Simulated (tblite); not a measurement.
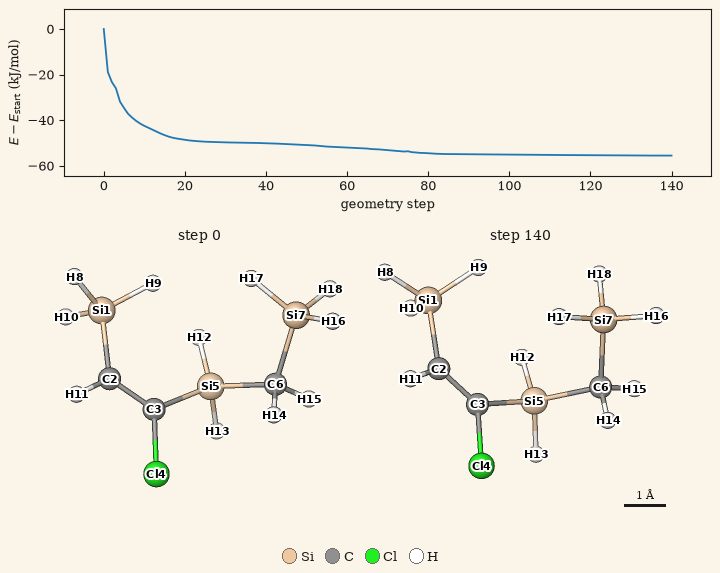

First and last geometry of a relaxation of C₃H₁₁ClSi₃, with the history of the run. A ball-and-stick model, seen face on.

The calculation used GFN2-xTB geometry optimisation, gas phase in tblite. 

Question: What do the curves and the structures tell?

Answer: It converged. After 140 geometry steps the energy has fallen by 55.5 kJ/mol. The atom that moves furthest after the best rigid fit is H18 (1.34 Å). Largest moves by element: H 1.34 Å, Si 0.41 Å, C 0.34 Å, Cl 0.29 Å. Some distances before and after: Si1–Si5 3.293 → 3.645 Å, C3–Si5 1.832 → 1.893 Å, Si1–C2 1.823 → 1.880 Å, Si5–C6 1.842 → 1.898 Å. Bond angles that change, for instance: Cl4–C3–Si5 120.0° → 110.4°, C2–C3–Si5 122.6° → 130.6°, C3–Si5–H12 114.3° → 109.2°. Among other motions, groups turn about Si1–C2 by about 30°, Si5–C6 by about 30°, C6–Si7 by about 30°. The run took 1.5 s on 1 thread of Arm Neoverse V1 (shared host).

```tsv
step	E − E(0), kJ/mol
0	0.00
1	-18.83
2	-23.28
3	-26.02
4	-31.84
5	-34.65
6	-37.20
7	-38.86
8	-40.31
9	-41.49
10	-42.46
17	-47.68
24	-49.30
31	-49.75
37	-49.92
44	-50.36
51	-50.94
58	-51.77
65	-52.42
72	-53.43
78	-54.33
85	-54.83
92	-54.96
99	-55.04
106	-55.14
113	-55.26
119	-55.35
126	-55.43
133	-55.48
140	-55.50
```
